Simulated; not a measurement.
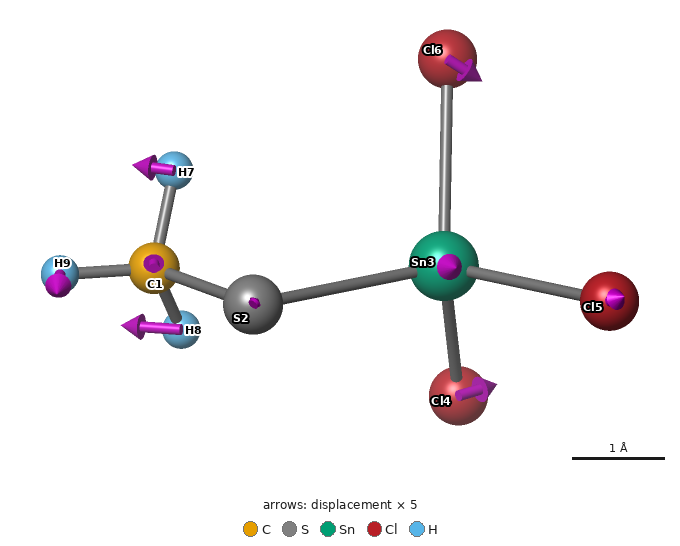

This is a relaxation of CH₃Cl₃SSn (coarse preliminary run). The starting structure is drawn; purple arrows show the displacements, 5 times their true length. The two geometries are superimposed by the best rigid fit.

The picture is a ball-and-stick view, seen face on.

The start comes from a force field.

The calculation used an electronic-structure code, RKS PBE-D4/def2-SVP.

Input
```yaml
crystal:
  periodic: [false, false, false]
  atoms:
    - {symbol: C, position_ang: [0.102200, -1.497800, 0.794400]}
    - {symbol: S, position_ang: [1.383100, -0.721800, -0.211100]}
    - {symbol: Sn, position_ang: [0.065000, 1.256400, -0.771700]}
    - {symbol: Cl, position_ang: [-1.781700, 0.636700, -1.916800]}
    - {symbol: Cl, position_ang: [1.390300, 2.671000, -2.137100]}
    - {symbol: Cl, position_ang: [-0.490900, 2.403000, 1.220300]}
    - {symbol: H, position_ang: [-0.172700, -0.782300, 1.635300]}
    - {symbol: H, position_ang: [-0.805500, -1.599000, 0.144500]}
    - {symbol: H, position_ang: [0.398800, -2.412600, 1.224900]}
basis:
  gaussian: {orbitals: def2-SVP}
hamiltonian: {xc: pbe, dispersion: d4}
relax: {f_tol: 0.03, max_steps: 200}
```

Launched with:
```bash
dft run in.yaml --threads 4 --pin off --events-out ev --progress --plain --max-ram 11315MiB
```

**What did the optimiser do to the structure, and how much energy did it gain?**

The atom that moves furthest after the best rigid fit is H8 (0.14 Å). By element the largest moves are H 0.14 Å, Cl 0.11 Å, Sn 0.09 Å, C 0.05 Å, S 0.02 Å. Some distances before and after: Sn3–Cl4 2.260 → 2.361 Å, C1–H9 1.054 → 1.107 Å, C1–S2 1.804 → 1.841 Å, S2–Sn3 2.442 → 2.409 Å. Bond angles that change, for instance: S2–C1–H9 113.7° → 105.2°, Cl4–Sn3–Cl6 111.6° → 105.7°, S2–C1–H8 106.9° → 111.5°. The energy falls by 0.260 eV in 5 geometry steps. Largest force component: 2.7 eV/Å at the start, 0.014 eV/Å at the end.

Timing: the run behind this (9 atoms in its input) took 13 s of wall time on 4 threads of Arm Neoverse V2. The host was shared with other jobs. The program was a development build.
